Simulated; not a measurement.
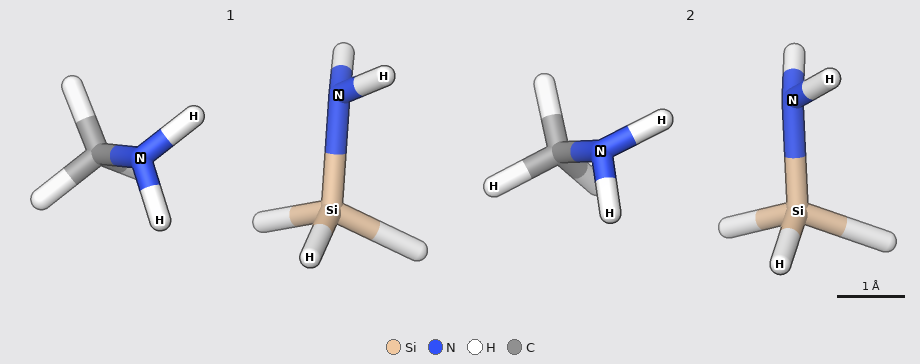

Two geometries of CH₁₀N₂Si, drawn at one scale. One is the start of a relaxation, the other its converged end. Style: stick. Shown from a free direction.

All numbers below come from RKS LDA/def2-SVP. (no spin polarisation; force threshold 0.03 eV/Å; at most 50 steps)

Which one is relaxed?

Answer. Structure 2 is the relaxed one. The run was meant to prepare an end point of a later path (reaction) calculation, from a guessed geometry; whether the relaxed structure still is that end point isn't judged here. The energy falls by 6.20 kJ/mol in 5 accepted moves (6 points after the start). The largest force component goes from 0.91 to 0.028 eV/Å. The line search rejected the trial step at point 3 of the run, counted from 0. The largest moves after the best rigid fit, 0.25 Å, are those of H atoms. Largest moves by element: H 0.25 Å, N 0.13 Å, Si 0.11 Å, C 0.02 Å. Among the contacts that change: N–Si 1.787 → 1.743 Å, H–N 1.026 → 1.037 Å.

Timing: the LDA/def2-SVP relaxation behind this (14 atoms in its input) took 6.6 s of wall time on 2 threads of Intel Xeon 6975P-C (Granite Rapids), with a peak memory of 0.16 GiB. The host was shared, and the program was a development build.
